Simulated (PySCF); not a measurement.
## Electronic structure of CH₃BN₂O₂ (SMILES O=CNBN=O) in real space

Input

```
{"job": {"kind": "nmr", "xc": "PBE0", "basis": "pcSseg-1"}, "charge": 0, "multiplicity": 1}
O      0.579306     0.530999     1.268613
C      1.226615     0.028514     0.326575
N      0.544923    -0.389057    -0.723102
B     -0.890023    -0.159258    -0.541359
N     -1.129632     0.419918     0.652664
O     -1.916397     0.867724     1.441464
H      2.309891    -0.059586     0.374270
H      1.005273    -0.802626    -1.517072
H     -1.716395    -0.430634    -1.307233
```

Command:

```sh
OMP_NUM_THREADS=1 python probes_run.py task.json out
```

Geometry: GFN2-xTB.

Method: PySCF, PBE0/pcSseg-1, SCF density, gas phase, non-relativistic.

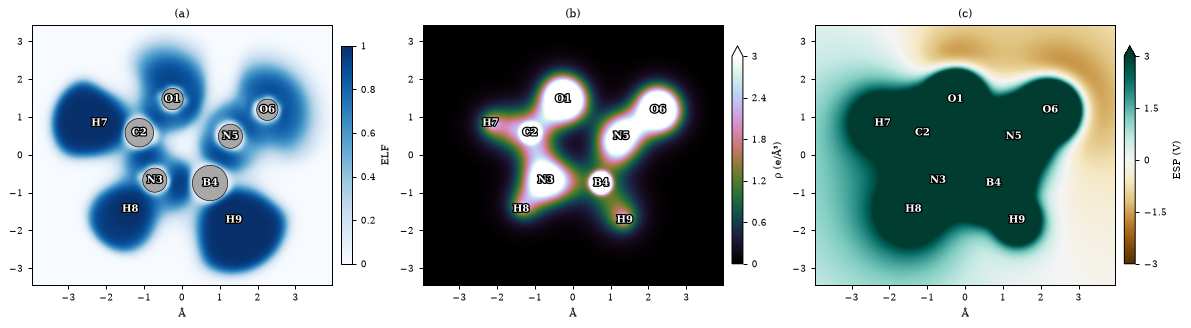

Figure 1. (a) electron localisation function; (b) total electron density; (c) molecular electrostatic potential on the molecular plane. Grey discs cover the atomic cores in the ELF map.

Interpret the plot.

Answer. The plane passes through O, C, N, B and H nuclei. N–O (1.20 Å): ρ is about 3.5 e/Å³ halfway; the ELF peaks at about 0.85 between the atoms, as expected for localised, covalent bonding. C–O (1.25 Å): ρ at the midpoint is about 3 e/Å³; the ELF peaks at about 0.85 between the atoms: a short, strongly polar bond. C–N (1.32 Å): ρ is about 2.5 e/Å³ halfway; the ELF peaks at about 0.90 between the atoms, as expected for localised, covalent bonding. B–N (1.35 Å): ρ is about 2 e/Å³ halfway; the ELF peaks at about 0.90 between the atoms (a polar covalent bond). N–H (1.01 Å): ρ at the midpoint is about 2.9 e/Å³; the ELF climbs to about 1 towards the hydrogen, as it does in any bond to H; a covalent bond by its length. The ELF also peaks beside O6 and O1, away from the bonds: lone-pair regions. In this plane, outside the dense part of the molecule, the potential is most negative (−1.6 V) near O6.

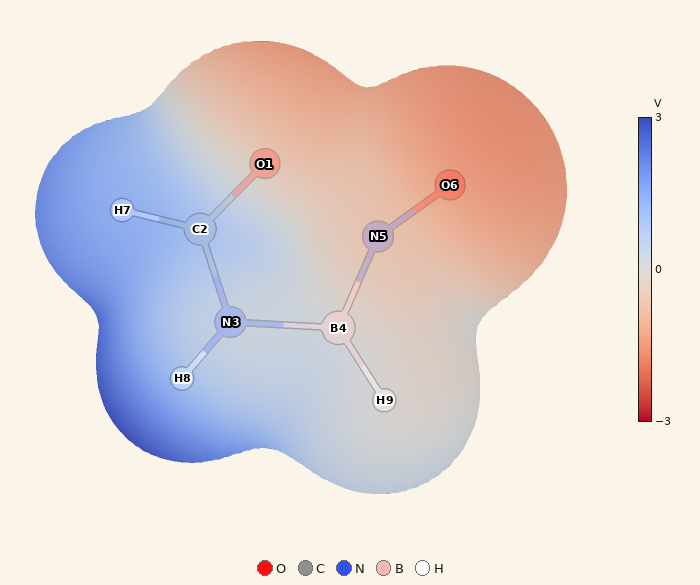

Figure 2. The electrostatic potential painted on the density surface at 0.002 e/bohr³, seen across its widest extent; red is negative and blue positive.

Describe the electrostatic potential map.

Answer. The most negative region (about −1.6 V) lies over O6, the most positive (about +2.9 V) over H8. O6 is a likely acceptor of a hydrogen bond.

What dipole moment does the calculation give?

Answer. Its dipole moment is 5.72 D.

Time and hardware: the PBE0/pcSseg-1 NMR shielding run behind this (9 atoms in its input) took 23 s (wall time) on one thread of Arm Neoverse N1, with a peak memory of 0.56 GiB. The host was shared, so the time is rough.
